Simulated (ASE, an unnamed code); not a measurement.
# MgS(100) slab (72 atoms): a short ab initio trajectory

How do the atoms of MgS(100) slab (72 atoms) move, and what local order do they keep?

Method: Kohn-Sham DFT, LDA, PAW (set soft_2), plane waves, in the unnamed code.

## 1. Set-up

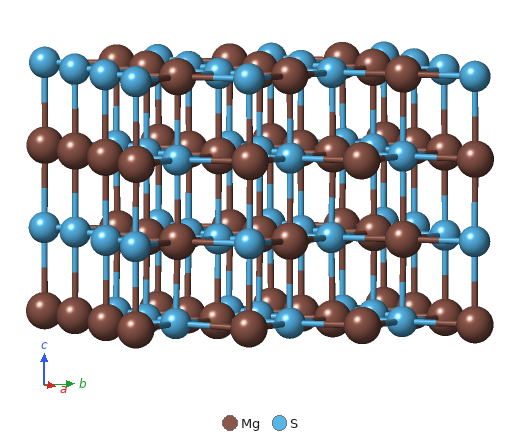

Start, viewed from the side, with the c axis up; magnesium brown, sulfur blue. Some periodic images of atoms are drawn too.

The cell holds 72 atoms: 36 Mg and 36 S. Cell: a = 11.031 Å, b = 11.031 Å, c = 21.800 Å, α = 90.0°, β = 90.0°, γ = 90.0°. It derives from MgS (rock-salt). Rock-salt MgS (a = 5.2 Å), (100) slab of 4 repeat layers, 3 x 3 surface cells, 14 Å of vacuum; not relaxed, displaced by a Gaussian of 0.02 Å. Vacuum lies along c.

Limits known from the start: Only the Γ point is sampled, in a cell whose shortest periodic width is 11 Å.

## 2. Single point at the start

The forces at the start show how far the geometry lies from a minimum of this functional.

File input.yaml:

```yaml
crystal:
  lattice:
    - [11.03087, 0.0, 0.0]
    - [0.0, 11.03087, 0.0]
    - [0.0, 0.0, 21.8]
  atoms:
    - { symbol: Mg, position: [0.00245, 0.99902, 0.31998] }
    - { symbol: S, position: [0.16862, 0.16445, 0.32127] }
    - { symbol: Mg, position: [0.16958, 0.1691, 0.44147] }
    - { symbol: S, position: [0.00094, 0.33498, 0.44176] }
    - { symbol: Mg, position: [0.00233, 0.00043, 0.55887] }
    - { symbol: S, position: [0.17144, 0.1647, 0.56179] }
    - { symbol: Mg, position: [0.1691, 0.16654, 0.68074] }
    - { symbol: S, position: [0.00267, 0.33243, 0.67981] }
    - { symbol: Mg, position: [0.00181, 0.33277, 0.31898] }
    - { symbol: S, position: [0.16814, 0.49742, 0.32058] }
    - { symbol: Mg, position: [0.16549, 0.50179, 0.44043] }
    - { symbol: S, position: [0.00395, 0.66326, 0.44067] }
    - { symbol: Mg, position: [0.00294, 0.33596, 0.56045] }
    - { symbol: S, position: [0.16781, 0.49884, 0.55852] }
    - { symbol: Mg, position: [0.16835, 0.50058, 0.67968] }
    - { symbol: S, position: [0.00564, 0.66623, 0.67925] }
    - { symbol: Mg, position: [0.00246, 0.66736, 0.32119] }
    - { symbol: S, position: [0.16746, 0.83358, 0.31909] }
    - { symbol: Mg, position: [0.16871, 0.83125, 0.44008] }
    - { symbol: S, position: [0.0008, 0.99861, 0.44005] }
    - { symbol: Mg, position: [0.0024, 0.66498, 0.55914] }
    - { symbol: S, position: [0.17022, 0.83466, 0.56006] }
    - { symbol: Mg, position: [0.16684, 0.83239, 0.67931] }
    - { symbol: S, position: [0.0031, 0.99899, 0.67839] }
    - { symbol: Mg, position: [0.33243, 0.99964, 0.322] }
    - { symbol: S, position: [0.50377, 0.1626, 0.32057] }
    - { symbol: Mg, position: [0.50478, 0.16582, 0.43944] }
    - { symbol: S, position: [0.33983, 0.33314, 0.43827] }
    - { symbol: Mg, position: [0.33351, 0.00049, 0.55961] }
    - { symbol: S, position: [0.49954, 0.1652, 0.55971] }
    - { symbol: Mg, position: [0.50163, 0.16639, 0.68114] }
    - { symbol: S, position: [0.33418, 0.33367, 0.67904] }
    - { symbol: Mg, position: [0.33432, 0.33018, 0.32056] }
    - { symbol: S, position: [0.50225, 0.49579, 0.32216] }
    - { symbol: Mg, position: [0.5005, 0.50044, 0.44054] }
    - { symbol: S, position: [0.33518, 0.66592, 0.43974] }
    - { symbol: Mg, position: [0.33721, 0.33524, 0.55985] }
    - { symbol: S, position: [0.5022, 0.49789, 0.5601] }
    - { symbol: Mg, position: [0.50052, 0.49962, 0.67791] }
    - { symbol: S, position: [0.33431, 0.66593, 0.67798] }
    - { symbol: Mg, position: [0.33346, 0.66678, 0.32071] }
    - { symbol: S, position: [0.50008, 0.83398, 0.32187] }
    - { symbol: Mg, position: [0.50354, 0.83631, 0.44021] }
    - { symbol: S, position: [0.33714, 0.99958, 0.44269] }
    - { symbol: Mg, position: [0.33588, 0.6648, 0.55896] }
    - { symbol: S, position: [0.50447, 0.83381, 0.5611] }
    - { symbol: Mg, position: [0.50344, 0.83287, 0.67887] }
    - { symbol: S, position: [0.33769, 0.99785, 0.67793] }
    - { symbol: Mg, position: [0.66634, 0.00199, 0.32123] }
    - { symbol: S, position: [0.83168, 0.16288, 0.32321] }
    - { symbol: Mg, position: [0.83547, 0.1674, 0.44173] }
    - { symbol: S, position: [0.66569, 0.33261, 0.43953] }
    - { symbol: Mg, position: [0.66737, 0.99989, 0.55984] }
    - { symbol: S, position: [0.8371, 0.16632, 0.55938] }
    - { symbol: Mg, position: [0.83724, 0.16678, 0.67955] }
    - { symbol: S, position: [0.67043, 0.3333, 0.67853] }
    - { symbol: Mg, position: [0.6688, 0.32931, 0.32166] }
    - { symbol: S, position: [0.83223, 0.49923, 0.32129] }
    - { symbol: Mg, position: [0.83406, 0.49847, 0.43958] }
    - { symbol: S, position: [0.66577, 0.66565, 0.43904] }
    - { symbol: Mg, position: [0.66782, 0.33384, 0.55936] }
    - { symbol: S, position: [0.83582, 0.49969, 0.55946] }
    - { symbol: Mg, position: [0.83797, 0.49717, 0.6785] }
    - { symbol: S, position: [0.66508, 0.66824, 0.67714] }
    - { symbol: Mg, position: [0.66477, 0.67077, 0.32164] }
    - { symbol: S, position: [0.83318, 0.83014, 0.32117] }
    - { symbol: Mg, position: [0.83605, 0.83328, 0.43992] }
    - { symbol: S, position: [0.66747, 0.0014, 0.43988] }
    - { symbol: Mg, position: [0.66654, 0.67126, 0.55961] }
    - { symbol: S, position: [0.83288, 0.83252, 0.55981] }
    - { symbol: Mg, position: [0.83589, 0.83316, 0.67842] }
    - { symbol: S, position: [0.67045, 0.99737, 0.67906] }
kpoints:
  mp_grid: { grid: [1, 1, 1] }
hamiltonian:
  xc: lda
scf:
  occupations: { method: fermi_dirac, width: 0.05 }
output:
  forces: true
```

Launch:

```bash
$ dft run input.yaml --threads 4 --pin off --max-ram 8192MiB --backend cpu --events-out ev --progress --plain --runs-dir out
```

The program printed:

```text
Engine: dft, aarch64-unknown-linux-gnu
Pseudopotentials: kind: paw
Pseudopotential: Mg, paw, valence charge 10, recommended cutoff 420 eV (normal), Mg.paw
Pseudopotential: S, paw, valence charge 6, recommended cutoff 420 eV (normal), S.paw
[... 3 lines on functional and potentials left out ...]
Crystal: 72 atoms, lattice volume = 2652.626 Å³
Basis set: ecut = 420 eV, 51813 PW (Γ)
Bands: 360, of which v1, the nominal top of the filled ones, is band 288 counted from 1 (287 counted from 0)
Symmetry: 1 space group operations
Space group: P1 (ITA 1), of the structure as read, at distance tolerance 1.4e-4 Å
k-points: 1
[... 7 lines on functional and potentials left out ...]
Initial density: superposition of atomic densities (neutral atoms: chi_scale 0, normalization atom), corrected by the library's trained network
Initial wavefunctions: pseudopotential atomic-orbital guess
Functional: x = slater, c = lda
SCF iter   1: F=—  HF=-99856.469613 eV  |F-HF|=—  |Δ(HF+E_count)|=         —  Δρ=4.33e-3  dr2=2.17e-1  ethr=1.77e-3  ⟨swp⟩=7.0  Hψ=1426  notcnv=0  defer=42
preconditioner: auto → Resta (q_TF=auto, 2.115 Å⁻¹)  ε∞=2.7  [insulator: Δε(μ)=2.660 eV  Ē_g=9.307 eV  σ=0.050 eV  W_gap=1.00  n_scr=418 (ndim 8)  ℏωp=12.2 eV  f_vac=0.476  D(μ)=0.00/eV (n_scr^D=0)  ε∞_Penn≈2.7  vacuum switching on, ρ_ref=6.3e-3 e/Å³]
SCF iter   2: F=—  HF=-99856.305959 eV  |F-HF|=—  |Δ(HF+E_count)|=   1.64e-1  Δρ=1.79e-3  dr2=5.35e-2  ethr=3.77e-5  ⟨swp⟩=2.0  Hψ=709  notcnv=0  defer=65
SCF iter   3: F=—  HF=-99856.286928 eV  |F-HF|=—  |Δ(HF+E_count)|=   1.90e-2  Δρ=4.16e-4  dr2=3.61e-3  ethr=9.28e-6  ⟨swp⟩=2.0  Hψ=536  notcnv=0  defer=38
automatic band count: iteration 3 solves 333 bands in place of 360: the levels show a gap, and the empty bands left out lie too high to hold charge; the band table lists the bands solved (type scf.n_extra_bands for more)
SCF iter   4: F=—  HF=-99856.286239 eV  |F-HF|=—  |Δ(HF+E_count)|=   6.89e-4  Δρ=7.34e-5  dr2=3.76e-4  ethr=6.27e-7  ⟨swp⟩=2.0  Hψ=424  notcnv=0  defer=38
SCF iter   5: F=—  HF=-99856.286186 eV  |F-HF|=—  |Δ(HF+E_count)|=   5.32e-5  Δρ=2.20e-5  dr2=2.85e-5  ethr=6.53e-8  ⟨swp⟩=2.0  Hψ=438  notcnv=0  defer=38
SCF iter   6: F=—  HF=-99856.285253 eV  |F-HF|=—  |Δ(HF+E_count)|=   9.33e-4  Δρ=9.61e-6  dr2=4.40e-6  ethr=4.95e-9  ⟨swp⟩=2.0  Hψ=403  notcnv=0  defer=38
SCF iter   7: F=—  HF=-99856.285254 eV  |F-HF|=—  |Δ(HF+E_count)|=   6.73e-7  Δρ=1.80e-6  dr2=2.38e-7  ethr=7.65e-10  ⟨swp⟩=2.0  Hψ=438  notcnv=0  defer=38
SCF iter   8: F=-99856.285254 eV  HF=-99856.285254 eV  |F-HF|=6.62e-9  |Δ(HF+E_count)|=   2.46e-8  Δρ=6.94e-7  dr2=2.36e-8  ethr=1.74e-11  ⟨swp⟩=4.0  Hψ=1057  notcnv=0
SCF 1 converged in 8 iterations: F = -99856.285254 eV  dr2 = 2.36e-8
  greatest PAW one-centre occupation: 1.000 electrons in one spin orbital (limit 2), on the Mg atom at site 28 (counted from 0), in its partial waves of l = 0
SCF converged after 8 iterations
Free energy (F): -99856.285254 eV
Harris-Foulkes:  -99856.285254 eV  (|F-HF|=6.62e-9)
Internal energy: -99856.285254 eV  (E = F + TS)
E sigma→0 (E₀):  -99856.285254 eV
Fermi energy:    1.703862 eV
--- Per-component energies (eV) ---
  E_band       = -15349.248690
  E_kinetic    = 6660.525828
  E_local      = -315330.399434  (includes V_loc(G=0)·N_el)
  E_nonlocal   = 4506.247279
  E_hartree    = 147312.829799
  E_xc         = -4537.136435
  E_vxc        = -4552.150482  (∫ρ·V_xc dr)
  E_paw        = -30257.217062  (= ΣΔE_a)
  E_vpaw       = -1259.153487  (= ΣTr[D̂ρ^β])
  E_aug_tail   = 0.000060  (compensation charges beyond the density's cutoff)
  E_ewald      = 91777.932344
  E_core_change = 10.932368  (= ΣΔE_core)
  E_smearing   = -0.000000  (= −TS)
  E_closure    = -0.000000  (closes the sum)
  Σ components = -99856.285254   (vs F -99856.285254, Δ=0.00e0)
--- Forces (eV/Å), atoms counted from 1 ---
  atom   1  Mg    -0.13640206    -0.01471291     0.81852636
  atom   2  S     -0.08446226     0.08425803    -0.27402876
  atom   3  Mg     0.01573440    -0.04339019    -0.01891921
  atom   4  S      0.09323742    -0.19296825    -0.19144692
  atom   5  Mg     0.02629768    -0.03001586     0.10759757
  atom   6  S     -0.20049154     0.22648114    -0.17219880
  atom   7  Mg     0.06607443    -0.08457471    -0.83212310
  atom   8  S      0.00788585     0.03475737     0.30562617
  atom   9  Mg    -0.12079283     0.05110000     0.90437163
  atom  10  S     -0.05448705     0.10096018    -0.29926140
  atom  11  Mg     0.21128109    -0.19451487    -0.14447551
  atom  12  S     -0.17735586     0.26254392    -0.07785589
  atom  13  Mg    -0.01714550    -0.17987789     0.02602238
  atom  14  S      0.11328291     0.03130483     0.12521282
[...]
atom  71  Mg    -0.04214848    -0.03722751    -0.69406652
  atom  72  S      0.01673629     0.23948440     0.34943291
  max |Σ_I F_I| component: 5.81e-4 eV/Å
```

It took 15 s on 4 threads of Arm Neoverse V2, shared host; peak memory 2.5 GiB; 59 s of CPU time.

The run gave:

| Item | Value |
| --- | --- |
| free energy | -99856.2853 eV |
| free energy per atom | -1386.8929 eV/atom |
| SCF cycles | 8 |
| r.m.s. force component | 0.2628 eV/Å |
| longest force | 0.9179 eV/Å |
| Fermi energy | 1.704 eV |

The r.m.s. force component of 0.26 eV/Å sets the starting point.

Neighbours are counted within 3.02 Å (Mg-S).

Length of the force by element and coordination:

```csv
element,coordination,atoms,mean length of the force (eV/Å),spread,least,most
Mg,all,36,0.454,0.311,0.0499,0.918
Mg,5,18,0.758,0.0761,0.631,0.918
Mg,6,18,0.15,0.0582,0.0499,0.322
S,all,36,0.314,0.113,0.105,0.558
S,5,18,0.383,0.0892,0.195,0.558
S,6,18,0.245,0.0905,0.105,0.403
```

## 3. Dynamics started at 300 K

Without a thermostat the total energy must stay constant, which tests forces and time step. The time step is 2.0 fs.

input.yaml: that of step 2 with these lines changed.

```diff
@@ -15 +15,8 @@
   forces: true
+md:
+  timestep: 2.0
+  n_steps: 162
+  ensemble: nve
+  temperature: 300
+  initial_velocities: maxwell_boltzmann
+  seed: 6010
```

The program printed:

```text
Warning: md: disabling space-group detection — thermal motion breaks the input geometry's symmetry, so no spatial operation reduces the k-mesh or symmetrises the density; time reversal is kept, so that k and −k are solved as one point where they differ and the mesh holds both, and exact exchange and, on two spinor components, a DFT+U term hold to it where the run has them: [...]
[...]
Crystal: 72 atoms, lattice volume = 2652.626 Å³
Basis set: ecut = 420 eV, 51813 PW (Γ)
Bands: 360, of which v1, the nominal top of the filled ones, is band 288 counted from 1 (287 counted from 0)
Symmetry: 1 space group operations
k-points: 1
[...]
SCF iter   1: F=—  HF=-99856.469609 eV  |F-HF|=—  |Δ(HF+E_count)|=         —  Δρ=4.33e-3  dr2=2.17e-1  ethr=1.77e-3  ⟨swp⟩=7.0  Hψ=1426  notcnv=0  defer=42
[...]
SCF iter   8: F=-99856.285254 eV  HF=-99856.285254 eV  |F-HF|=7.03e-9  |Δ(HF+E_count)|=   2.65e-8  Δρ=6.95e-7  dr2=2.38e-8  ethr=1.25e-11  ⟨swp⟩=4.0  Hψ=1083  notcnv=0
SCF 1 converged in 8 iterations: F = -99856.285254 eV  dr2 = 2.38e-8
[...]
md step     0: t =     0.00 fs  T =   300.0 K  F+E_penalty+E_count = -99856.28525376 eV  E_kin = 2.753238 eV  conserved = -99853.53201578 eV  (8 SCF iters)
[... from here on, the SCF cycles and remarks between the steps are left out ...]
md step     1: t =     2.00 fs  T =   300.6 K  F+E_penalty+E_count = -99856.29073251 eV  E_kin = 2.758732 eV  conserved = -99853.53200014 eV  (7 SCF iters)
md step     2: t =     4.00 fs  T =   299.6 K  F+E_penalty+E_count = -99856.28140435 eV  E_kin = 2.749446 eV  conserved = -99853.53195813 eV  (7 SCF iters)
md step     3: t =     6.00 fs  T =   297.0 K  F+E_penalty+E_count = -99856.25802288 eV  E_kin = 2.726132 eV  conserved = -99853.53189071 eV  (7 SCF iters)
md step     4: t =     8.00 fs  T =   293.1 K  F+E_penalty+E_count = -99856.22176753 eV  E_kin = 2.689967 eV  conserved = -99853.53180090 eV  (7 SCF iters)
md step     5: t =    10.00 fs  T =   287.9 K  F+E_penalty+E_count = -99856.17419444 eV  E_kin = 2.642503 eV  conserved = -99853.53169140 eV  (2 SCF iters)
md step     6: t =    12.00 fs  T =   281.7 K  F+E_penalty+E_count = -99856.11717359 eV  E_kin = 2.585605 eV  conserved = -99853.53156821 eV  (3 SCF iters)
md step     7: t =    14.00 fs  T =   274.7 K  F+E_penalty+E_count = -99856.05281430 eV  E_kin = 2.521377 eV  conserved = -99853.53143777 eV  (2 SCF iters)
md step     8: t =    16.00 fs  T =   267.2 K  F+E_penalty+E_count = -99855.98338311 eV  E_kin = 2.452080 eV  conserved = -99853.53130355 eV  (3 SCF iters)
md step     9: t =    18.00 fs  T =   259.3 K  F+E_penalty+E_count = -99855.91121493 eV  E_kin = 2.380045 eV  conserved = -99853.53116975 eV  (2 SCF iters)
md step    10: t =    20.00 fs  T =   251.4 K  F+E_penalty+E_count = -99855.83862438 eV  E_kin = 2.307582 eV  conserved = -99853.53104224 eV  (7 SCF iters)
md step    11: t =    22.00 fs  T =   243.7 K  F+E_penalty+E_count = -99855.76782373 eV  E_kin = 2.236898 eV  conserved = -99853.53092553 eV  (2 SCF iters)
md step    12: t =    24.00 fs  T =   236.5 K  F+E_penalty+E_count = -99855.70085232 eV  E_kin = 2.170029 eV  conserved = -99853.53082381 eV  (3 SCF iters)
md step    13: t =    26.00 fs  T =   229.8 K  F+E_penalty+E_count = -99855.63952389 eV  E_kin = 2.108784 eV  conserved = -99853.53073945 eV  (2 SCF iters)
md step    14: t =    28.00 fs  T =   223.9 K  F+E_penalty+E_count = -99855.58539568 eV  E_kin = 2.054724 eV  conserved = -99853.53067184 eV  (3 SCF iters)
md step    15: t =    30.00 fs  T =   218.9 K  F+E_penalty+E_count = -99855.53975577 eV  E_kin = 2.009135 eV  conserved = -99853.53062122 eV  (2 SCF iters)
md step    16: t =    32.00 fs  T =   215.0 K  F+E_penalty+E_count = -99855.50362402 eV  E_kin = 1.973038 eV  conserved = -99853.53058649 eV  (3 SCF iters)
md step    17: t =    34.00 fs  T =   212.2 K  F+E_penalty+E_count = -99855.47775985 eV  E_kin = 1.947193 eV  conserved = -99853.53056709 eV  (2 SCF iters)
md step    18: t =    36.00 fs  T =   210.5 K  F+E_penalty+E_count = -99855.46266926 eV  E_kin = 1.932106 eV  conserved = -99853.53056325 eV  (3 SCF iters)
md step    19: t =    38.00 fs  T =   210.1 K  F+E_penalty+E_count = -99855.45860551 eV  E_kin = 1.928032 eV  conserved = -99853.53057368 eV  (2 SCF iters)
md step    20: t =    40.00 fs  T =   210.8 K  F+E_penalty+E_count = -99855.46556073 eV  E_kin = 1.934962 eV  conserved = -99853.53059913 eV  (7 SCF iters)
md step    21: t =    42.00 fs  T =   212.8 K  F+E_penalty+E_count = -99855.48324575 eV  E_kin = 1.952603 eV  conserved = -99853.53064271 eV  (3 SCF iters)
md step    22: t =    44.00 fs  T =   215.8 K  F+E_penalty+E_count = -99855.51106277 eV  E_kin = 1.980356 eV  conserved = -99853.53070638 eV  (3 SCF iters)
md step    23: t =    46.00 fs  T =   219.8 K  F+E_penalty+E_count = -99855.54807438 eV  E_kin = 2.017282 eV  conserved = -99853.53079203 eV  (3 SCF iters)
[...]
md step   155: t =   310.00 fs  T =   270.8 K  F+E_penalty+E_count = -99856.01717429 eV  E_kin = 2.485625 eV  conserved = -99853.53154936 eV  (2 SCF iters)
md step   156: t =   312.00 fs  T =   263.7 K  F+E_penalty+E_count = -99855.95182183 eV  E_kin = 2.420426 eV  conserved = -99853.53139623 eV  (3 SCF iters)
md step   157: t =   314.00 fs  T =   256.3 K  F+E_penalty+E_count = -99855.88346387 eV  E_kin = 2.352221 eV  conserved = -99853.53124280 eV  (2 SCF iters)
md step   158: t =   316.00 fs  T =   248.8 K  F+E_penalty+E_count = -99855.81462364 eV  E_kin = 2.283528 eV  conserved = -99853.53109613 eV  (3 SCF iters)
md step   159: t =   318.00 fs  T =   241.5 K  F+E_penalty+E_count = -99855.74772104 eV  E_kin = 2.216758 eV  conserved = -99853.53096259 eV  (2 SCF iters)
md step   160: t =   320.00 fs  T =   234.7 K  F+E_penalty+E_count = -99855.68496489 eV  E_kin = 2.154116 eV  conserved = -99853.53084862 eV  (6 SCF iters)
md step   161: t =   322.00 fs  T =   228.6 K  F+E_penalty+E_count = -99855.62827092 eV  E_kin = 2.097514 eV  conserved = -99853.53075649 eV  (3 SCF iters)
md step   162: t =   324.00 fs  T =   223.2 K  F+E_penalty+E_count = -99855.57919926 eV  E_kin = 2.048511 eV  conserved = -99853.53068780 eV  (7 SCF iters)
SCF converged after 7 iterations
Free energy (F): -99855.579199 eV
[...]
Internal energy: -99855.579199 eV  (E = F + TS)
E sigma→0 (E₀):  -99855.579199 eV
Fermi energy:    1.647652 eV
[...]
--- Forces (eV/Å), atoms counted from 1 ---
  atom   1  Mg     0.06028397    -0.04905089     0.39029171
  atom   2  S     -0.20231029    -0.08314348     0.24128403
  atom   3  Mg     0.01715277     0.37720199    -0.13605844
  atom   4  S     -0.02184991    -0.16322430     0.19361516
  atom   5  Mg     0.34732374     0.05010191    -0.36864477
  atom   6  S      0.04974657    -0.25807729    -0.60305616
  atom   7  Mg    -0.22132267     0.40539520    -0.28141504
  atom   8  S     -0.17504817     0.20785895    -0.15471030
  atom   9  Mg    -0.34827315    -0.52348001     0.20658454
  atom  10  S      0.69417940     0.09663706     0.09647103
  atom  11  Mg     0.16064764    -0.07112248    -0.12100192
  atom  12  S     -0.53435566     0.16681942    -0.01427669
  atom  13  Mg    -0.31551725    -0.28130388     0.70888437
  atom  14  S      0.25520030     0.30330109    -0.16951699
[...]
atom  71  Mg    -0.14066660    -0.32343375     0.18628361
  atom  72  S     -0.06302780     0.13153036     0.04489988
  max |Σ_I F_I| component: 4.53e-4 eV/Å
--- MD trajectory: 162 steps, t = 0.0 → 324.0 fs ---
  final state: T = 223.2 K   F+E_penalty+E_count = -99855.57919926 eV   E_kin = 2.048511 eV
  conserved energy: peak-to-peak 3.393e-3 eV (4.712e-5 eV/atom) over 324.0 fs
```

Wall time 25 min (4 threads); peak memory 2.7 GiB; 1.6 h of CPU time.

The program notes that it switched symmetry off.

The trajectory, sampled:

```csv
time (fs),T (K),potential (meV/atom),conserved (meV/atom)
0.0,300,0.0,0.00
22.0,244,7.2,0.02
44.0,216,10.8,0.02
64.0,266,4.3,0.00
86.0,203,12.4,0.02
108.0,253,6.0,0.01
130.0,303,-0.4,0.00
152.0,224,9.7,0.02
172.0,217,10.6,0.01
194.0,247,6.8,0.02
216.0,289,1.4,0.00
238.0,186,14.5,0.02
260.0,202,12.5,0.01
280.0,255,5.7,0.01
302.0,291,1.2,0.00
324.0,223,9.8,0.02
```

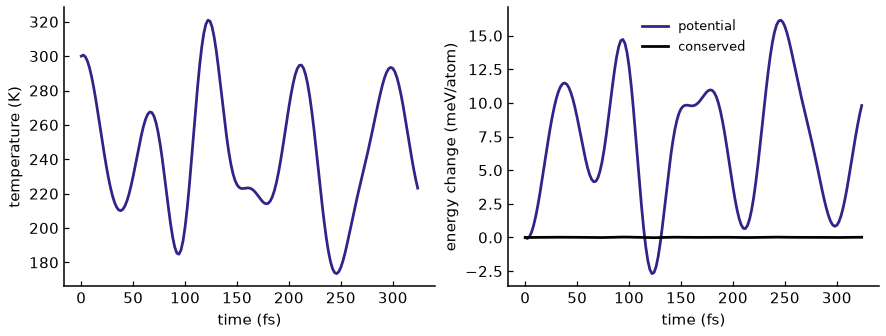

Temperature and energies against time.

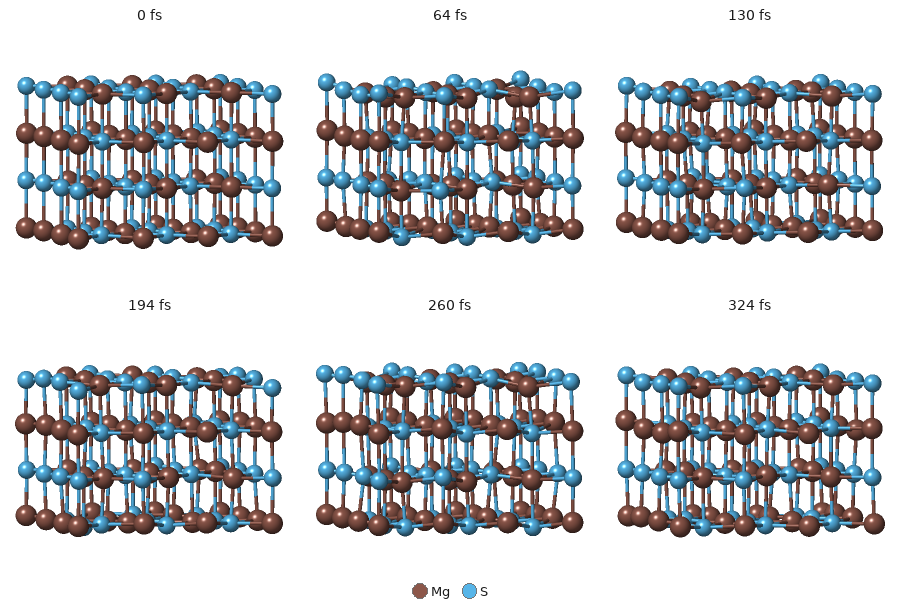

6 frames of the run.

Mean square displacement from the first frame to the last: Mg 0.029 Å², S 0.013 Å².

Mean square displacement against time lag:

```csv
time lag (fs),Mg (Å²),S (Å²)
2.0,1.1e-4,6.9e-5
22.0,0.0120,0.00772
34.0,0.0256,0.0167
54.0,0.0485,0.0327
74.0,0.0619,0.0435
88.0,0.0637,0.0461
108.0,0.0587,0.0447
128.0,0.0495,0.0414
142.0,0.0424,0.0393
162.0,0.0346,0.0370
```

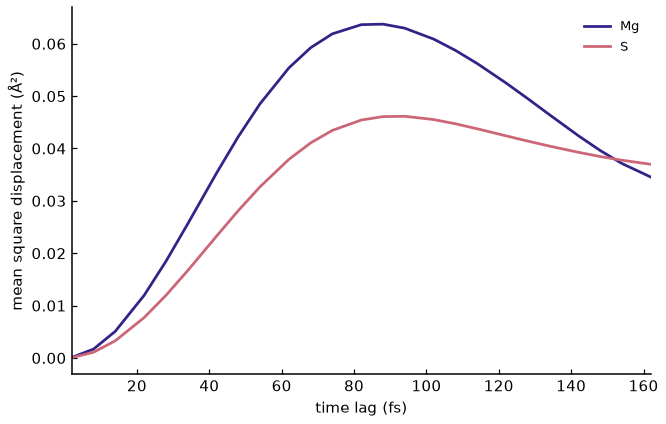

Mean square displacement, plotted against time lag.

Over the second half of 324 fs the temperature averages 241 K with swings of 36 K r.m.s. The conserved energy stays within 0.047 meV/atom, peak to peak. From first frame to last Mg has the largest mean square displacement, 0.029 Å² at the end; the farthest move is 0.30 Å. The mean temperature of 241 K lies well off the 300 K of the input: without a thermostat, part of the starting kinetic energy flows into potential energy (about half from a start near a minimum). Over this window the atoms only vibrate about their places. The run spans 0.32 ps, too short for its means to be equilibrium values.

(Continued in part 2 of 2.)

[Logs are printed without paths, hosts, clocks, repeated set-up lines and the standing remarks that a program may print on its own settings, such as how far it seeks lower states.]

[Hosts, paths, dates, database ids (printed as entryN), source tags and the programs' standing remarks are cut or masked in the printed files.]
